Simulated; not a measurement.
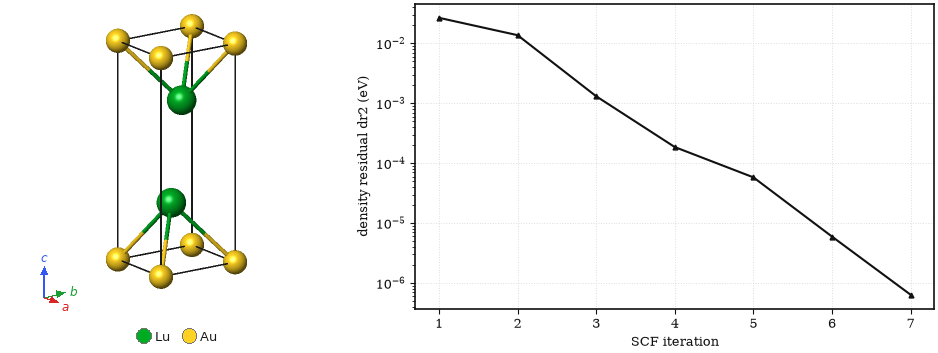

Beside the plot: the structure in its conventional cell.

The plot shows the SCF iterations of a calculation: density residual dr2. The starting density is a sum of atomic densities corrected by a trained network.

Lu₂Au (3 atoms in the cell), run with an electronic-structure code.

```
crystal:
  lattice:
    - [3.6865995025, 0.0, 0.0]
    - [-1.8432997512, 3.1926888227, 0.0]
    - [0.0, 0.0, 6.8832296974]
  atoms:
    - { symbol: Lu, position: [0.6666666667, 0.3333333333, 0.2899125989] }
    - { symbol: Lu, position: [0.3333333333, 0.6666666667, 0.7100874011] }
    - { symbol: Au, position: [0.0, 0.0, 0.0] }
  symmetry: { detect: false }
kpoints:
  mp_grid: { grid: [12, 12, 8] }
hamiltonian:
  xc: revpbe
scf:
  occupations: { method: gaussian, width: 0.1 }
output:
  forces: true
  eigenvalues: true
  stress: true
```

Command:
```bash
dft run input.yaml --threads 1 --pin off --max-ram 2560MiB --backend cpu --events-out ev --progress --plain --runs-dir out
```

> Was self-consistency reached?

It did not finish: the time limit cut it off after 7 iterations. The residual is still falling at the last step (down to 6 × 10⁻⁷).

Cost: the run behind this (3 atoms in its input) was stopped at its time limit after 2.6 min of wall time on one thread of Arm Neoverse V2, with a peak memory of 1.4 GiB. The host was shared, so the time is rough. The program was a development build.
